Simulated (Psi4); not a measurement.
# Single-point calculation, with input and output: C2H3AlF2

- system: C2H3AlF2
- method: HF/def2-QZVPP, RHF (Psi4 1.11)

The geometry comes from this level: PBE0-D4/def2-TZVP.

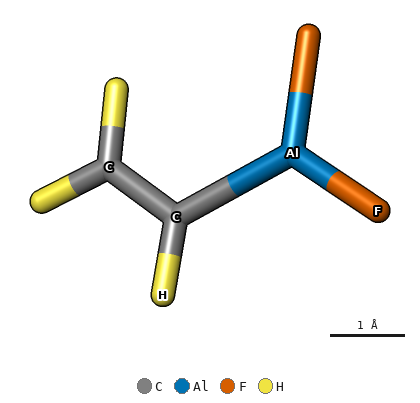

*The structure (stick view, seen at a tilt). Sticks mark near contacts.*

Input (c2h3alf2.py):
```python
import psi4

psi4.set_memory(1600000000)
psi4.set_num_threads(1)
psi4.set_output_file('psi4.out', False)

geom = psi4.geometry("""
C      0.445300     0.001300     1.323800
C     -0.228200    -0.569400     0.322600
Al    -0.280600     0.251400    -1.407900
F     -1.090500    -0.401900    -2.677800
F      0.509600     1.669800    -1.660300
H      0.981300     0.938700     1.198400
H      0.494600    -0.438800     2.317600
H     -0.739400    -1.508200     0.528100
units angstrom
symmetry c1
""")

psi4.set_options({
    'basis': 'def2-QZVPP',
    'puream': True,
    'scf_type': 'df',
})

e_tot = psi4.energy("scf")
print(f'total energy {e_tot:.8f} hartree = {e_tot * 27.211386:.5f} eV')
```

Run on 1 thread of Intel Xeon (Granite Rapids), 16 GiB of memory available, shared host.

Command:
```bash
python c2h3alf2.py
```

What the program printed:
```
Psi4 1.11 release

   => Loading Basis Set <=

    Name: DEF2-QZVPP
    Role: ORBITAL
    Keyword: BASIS

         ---------------------------------------------------------
                                   SCF
                              RHF Reference
                        1 Threads,   1525 MiB Core
         ---------------------------------------------------------

  ==> Geometry <==

    Molecular point group: c1
    Full point group: C1

    Geometry (in Angstrom), charge = 0, multiplicity = 1:

       Center              X                  Y                   Z               Mass
    ------------   -----------------  -----------------  -----------------  -----------------
         C            0.611163338143    -0.249106396183     2.373472014032    12.000000000000
         C           -0.062336661857    -0.819806396183     1.372272014032    12.000000000000
         AL          -0.114736661857     0.000993603817    -0.358227985968    26.981538530000
         F           -0.924636661857    -0.652306396183    -1.628127985968    18.998403162730
         F            0.675463338143     1.419393603817    -0.610627985968    18.998403162730
         H            1.147163338143     0.688293603817     2.248072014032     1.007825032230
         H            0.660463338143    -0.689206396183     3.367272014032     1.007825032230
         H           -0.573536661857    -1.758606396183     1.577772014032     1.007825032230

  Running in c1 symmetry.

  Rotational constants: A =      0.21579  B =      0.09204  C =      0.06452 [cm^-1]
  Rotational constants: A =   6469.36329  B =   2759.36401  C =   1934.32183 [MHz]
  Nuclear repulsion =  202.225490550391129

  Charge       = 0
  Multiplicity = 1
  Electrons    = 46
  Nalpha       = 23
  Nbeta        = 23

  ==> Algorithm <==

  SCF Algorithm Type is DF.
  DIIS enabled.
  MOM disabled.
  Fractional occupation disabled.
  Guess Type is SAD.
  Energy threshold   = 1.00e-06
  Density threshold  = 1.00e-06
  Integral threshold = 1.00e-12

  ==> Primary Basis <==

  Basis Set: DEF2-QZVPP
    Blend: DEF2-QZVPP
    Number of shells: 120
    Number of basis functions: 388
    Number of Cartesian functions: 479
    Spherical Harmonics?: true
    Max angular momentum: 4

   => Loading Basis Set <=

    Name: (DEF2-QZVPP AUX)
    Role: JKFIT
    Keyword: DF_BASIS_SCF

  ==> Integral Setup <==

  DFHelper Memory: AOs need 0.510 GiB; user supplied 1.118 GiB.
  SCF_SUBTYPE=INCORE selected. In-core MEM_DF algorithm will be used.
  Using in-core AOs.

  ==> MemDFJK: Density-Fitted J/K Matrices <==

    J tasked:                   Yes
    K tasked:                   Yes
    wK tasked:                   No
    Memory [MiB]:              1144
    Algorithm:                 Core
    Schwarz Cutoff:           1E-12
    Mask sparsity (%):      12.6116
    Fitting Condition:        1E-10

   => Auxiliary Basis Set <=

  Basis Set: (DEF2-QZVPP AUX)
    Blend: DEF2-UNIVERSAL-JKFIT
    Number of shells: 156
    Number of basis functions: 486
    Number of Cartesian functions: 579
    Spherical Harmonics?: true
    Max angular momentum: 4

  Minimum eigenvalue in the overlap matrix is 6.2387857590E-05.
  Reciprocal condition number of the overlap matrix is 6.8370775674E-06.
    Using symmetric orthogonalization.

  ==> Pre-Iterations <==

  SCF Guess: Superposition of Atomic Densities via on-the-fly atomic UHF (no occupation information).

   -------------------------
    Irrep   Nso     Nmo
   -------------------------
     A        388     388
   -------------------------
    Total     388     388
   -------------------------

  ==> Iterations <==

                           Total Energy        Delta E     RMS |[F,P]|

   @DF-RHF iter SAD:  -516.93951014865604   -5.16940e+02   0.00000e+00
   @DF-RHF iter   1:  -518.40412181051079   -1.46461e+00   1.69189e-03 DIIS/ADIIS
   @DF-RHF iter   2:  -518.52421078661700   -1.20089e-01   1.07025e-03 DIIS/ADIIS
   @DF-RHF iter   3:  -518.57315362364591   -4.89428e-02   9.43626e-05 DIIS
   @DF-RHF iter   4:  -518.57403339846735   -8.79775e-04   3.69295e-05 DIIS
   @DF-RHF iter   5:  -518.57416414108661   -1.30743e-04   7.77482e-06 DIIS
   @DF-RHF iter   6:  -518.57417036162042   -6.22053e-06   1.99809e-06 DIIS
   @DF-RHF iter   7:  -518.57417085309862   -4.91478e-07   5.47354e-07 DIIS
  Energy and wave function converged.

  ==> Post-Iterations <==

    Orbital Energies [Eh]
    ---------------------

    Doubly Occupied:

       1A    -58.496810     2A    -26.257700     3A    -26.256945
       4A    -11.259532     5A    -11.228060     6A     -4.909501
       7A     -3.226851     8A     -3.224991     9A     -3.223594
      10A     -1.550010    11A     -1.541542    12A     -1.045415
      13A     -0.790085    14A     -0.700574    15A     -0.665191
      16A     -0.652286    17A     -0.636628    18A     -0.635178
      19A     -0.624205    20A     -0.616221    21A     -0.579521
      22A     -0.457614    23A     -0.399418

    Virtual:

      24A      0.056638    25A      0.062159    26A      0.089891
      27A      0.092754    28A      0.102829    29A      0.130562
      30A      0.156145    31A      0.181612    32A      0.194654
      33A      0.209221    34A      0.230929    35A      0.232253
      36A      0.242315    37A      0.250307    38A      0.269675
      39A      0.285501    40A      0.300571    41A      0.327343
      42A      0.334256    43A      0.341898    44A      0.379271
      45A      0.390693    46A      0.409338    47A      0.443707
      48A      0.466141    49A      0.475911    50A      0.521397
      51A      0.526062    52A      0.528454    53A      0.530840
      54A      0.560601    55A      0.561109    56A      0.576698
      57A      0.593022    58A      0.606485    59A      0.631205
      60A      0.633165    61A      0.645603    62A      0.659120
      63A      0.666007    64A      0.681901    65A      0.687199
      66A      0.704604    67A      0.705643    68A      0.742703
      69A      0.748098    70A      0.753299    71A      0.782406
      72A      0.799112    73A      0.837115    74A      0.873333
      75A      0.910839    76A      0.921159    77A      0.924542
      78A      0.945574    79A      0.946504    80A      0.948104
      81A      1.002402    82A      1.037891    83A      1.042278
      84A      1.043114    85A      1.064772    86A      1.092952
      87A      1.102660    88A      1.104344    89A      1.118150
      90A      1.155028    91A      1.187037    92A      1.231774
      93A      1.253030    94A      1.271821    95A      1.276574
      96A      1.321794    97A      1.370085    98A      1.381207
      99A      1.395679   100A      1.432355   101A      1.476878
     102A      1.478434   103A      1.501065   104A      1.530517
     105A      1.540481   106A      1.564614   107A      1.618078
     108A      1.628077   109A      1.697916   110A      1.720654
     111A      1.726062   112A      1.736922   113A      1.745658
     114A      1.769654   115A      1.822497   116A      1.844813
     117A      1.858936   118A      1.880504   119A      1.891718
     120A      1.907224   121A      1.929160   122A      1.963252
     123A      1.985540   124A      1.995588   125A      2.009842
     126A      2.016896   127A      2.021127   128A      2.073081
     129A      2.084252   130A      2.096741   131A      2.118218
     132A      2.119477   133A      2.136020   134A      2.155017
     135A      2.159640   136A      2.172357   137A      2.192306
     138A      2.210431   139A      2.218802   140A      2.243479
     141A      2.252566   142A      2.258593   143A      2.299894
     144A      2.330370   145A      2.335438   146A      2.363464
     147A      2.386650   148A      2.392837   149A      2.402422
     150A      2.454128   151A      2.465505   152A      2.513594
     153A      2.557586   154A      2.628669   155A      2.653056
     156A      2.667329   157A      2.715942   158A      2.738221
     159A      2.739488   160A      2.762202   161A      2.770304
     162A      2.793708   163A      2.819217   164A      2.823911
     165A      2.846700   166A      2.869911   167A      2.911122
     168A      2.934431   169A      2.970417   170A      2.983811
     171A      3.024202   172A      3.028347   173A      3.081023
     174A      3.109536   175A      3.127898   176A      3.186683
     177A      3.215699   178A      3.274841   179A      3.366344
     180A      3.421023   181A      3.423966   182A      3.427845
     183A      3.534329   184A      3.612538   185A      3.645745
     186A      3.701428   187A      3.707807   188A      3.755202
     189A      3.812894   190A      3.887684   191A      3.890761
     192A      4.086048   193A      4.092897   194A      4.116177
     195A      4.202053   196A      4.236797   197A      4.280310
     198A      4.389133   199A      4.462483   200A      4.495582
     201A      4.517618   202A      4.587463   203A      4.593723
     204A      4.603023   205A      4.641906   206A      4.644238
     207A      4.717321   208A      4.766387   209A      4.782363
     210A      4.867219   211A      4.902823   212A      4.948411
     213A      4.959322   214A      5.088597   215A      5.116924
     216A      5.130547   217A      5.253915   218A      5.285149
     219A      5.302886   220A      5.329285   221A      5.333957
     222A      5.369059   223A      5.390949   224A      5.451865
     225A      5.502726   226A      5.542892   227A      5.614283
     228A      5.703691   229A      5.704261   230A      5.712801
     231A      5.756474   232A      5.794840   233A      5.838053
     234A      5.838680   235A      5.919403   236A      5.927879
     237A      5.957532   238A      5.970011   239A      6.002398
     240A      6.022639   241A      6.131455   242A      6.137460
     243A      6.160968   244A      6.174400   245A      6.204857
     246A      6.222195   247A      6.260266   248A      6.304315
     249A      6.323744   250A      6.336625   251A      6.367323
     252A      6.399847   253A      6.443910   254A      6.474726
     255A      6.544851   256A      6.551889   257A      6.576644
     258A      6.587606   259A      6.609885   260A      6.651828
     261A      6.663888   262A      6.734728   263A      6.752701
     264A      6.818873   265A      6.853537   266A      6.894018
     267A      6.933166   268A      6.981520   269A      7.003916
     270A      7.023051   271A      7.043394   272A      7.093912
     273A      7.182714   274A      7.195234   275A      7.198016
     276A      7.202074   277A      7.264795   278A      7.312672
     279A      7.327245   280A      7.435090   281A      7.641230
     282A      7.661147   283A      7.677652   284A      7.766120
     285A      7.793627   286A      7.817480   287A      7.872047
     288A      7.877742   289A      7.904050   290A      7.929664
     291A      7.972165   292A      7.979251   293A      8.007830
     294A      8.100104   295A      8.125467   296A      8.176629
     297A      8.235639   298A      8.302729   299A      8.375250
     300A      8.406764   301A      8.505285   302A      8.517403
     303A      8.554933   304A      8.585267   305A      8.588568
     306A      8.707372   307A      8.725046   308A      8.762543
     309A      8.813223   310A      8.900113   311A      8.916293
     312A      9.036482   313A      9.085224   314A      9.165623
     315A      9.180518   316A      9.316119   317A      9.404263
     318A      9.458864   319A      9.584364   320A      9.968343
     321A     10.083196   322A     10.103829   323A     10.144469
     324A     10.271813   325A     10.303146   326A     10.446869
     327A     10.627950   328A     10.993031   329A     11.259081
     330A     11.296705   331A     12.021353   332A     12.022951
     333A     12.028288   334A     12.028613   335A     12.029236
     336A     12.029738   337A     12.029843   338A     12.036086
     339A     12.039538   340A     12.045829   341A     12.046978
     342A     12.054657   343A     12.055215   344A     12.069996
     345A     12.073786   346A     12.078017   347A     12.112110
     348A     12.131661   349A     12.167014   350A     13.059743
     351A     13.415146   352A     13.822908   353A     15.318636
     354A     15.329020   355A     15.335550   356A     15.347175
     357A     15.391619   358A     15.463037   359A     15.524839
     360A     15.534530   361A     15.607144   362A     15.615725
     363A     15.616246   364A     15.665436   365A     15.740007
     366A     15.829243   367A     16.381234   368A     16.429769
     369A     16.673136   370A     16.696489   371A     16.718736
     372A     16.776595   373A     17.008792   374A     17.014704
     375A     17.118005   376A     17.146413   377A     17.307092
     378A     17.387304   379A     29.168486   380A     30.008044
     381A     47.611471   382A     55.743108   383A     55.817380
     384A    149.706421   385A    150.562620   386A    258.369866
     387A    288.995541   388A    289.085940

    Final Occupation by Irrep:
              A
    DOCC [    23 ]
    NA   [    23 ]
    NB   [    23 ]

  @DF-RHF Final Energy:  -518.57417085309862

   => Energetics <=

    Nuclear Repulsion Energy =            202.2254905503911289
    One-Electron Energy =               -1123.6434851063654605
    Two-Electron Energy =                 402.8438237028757953
    Total Energy =                       -518.5741708530986216

Computation Completed

Properties will be evaluated at   0.000000,   0.000000,   0.000000 [a0]

Properties computed using the SCF density matrix

 Multipole Moments:

 ------------------------------------------------------------------------------------
     Multipole            Electronic (a.u.)      Nuclear  (a.u.)        Total (a.u.)
 ------------------------------------------------------------------------------------

 L = 1.  Multiply by 2.5417464519 to convert [e a0] to [Debye]
 Dipole X            :         -1.4121571            1.4983895            0.0862323
 Dipole Y            :          2.0345548           -2.3740520           -0.3394973
 Dipole Z            :         -8.2713450            9.1874944            0.9161493
 Magnitude           :                                                    0.9808282

 ------------------------------------------------------------------------------------

	total time  =          4 seconds =       0.07 minutes
```

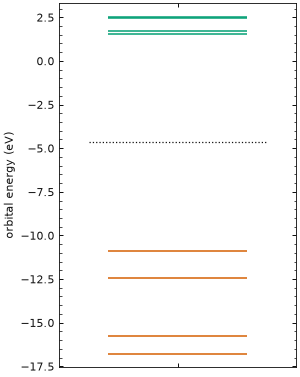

*Orbital energies near the frontier; the dotted line parts filled from empty levels, and levels within 0.02 eV of each other stand side by side.*

Highest filled −10.87 eV, lowest empty 1.54 eV, 12.41 eV apart.

Results in brief:

```tsv
quantity	value
outcome	converged
total energy	−518.574171 hartree
basis functions	388
HOMO	−10.87 eV
LUMO	1.54 eV
dipole moment	2.49 D
wall time	5.4 s
peak memory	0.91 GiB
```
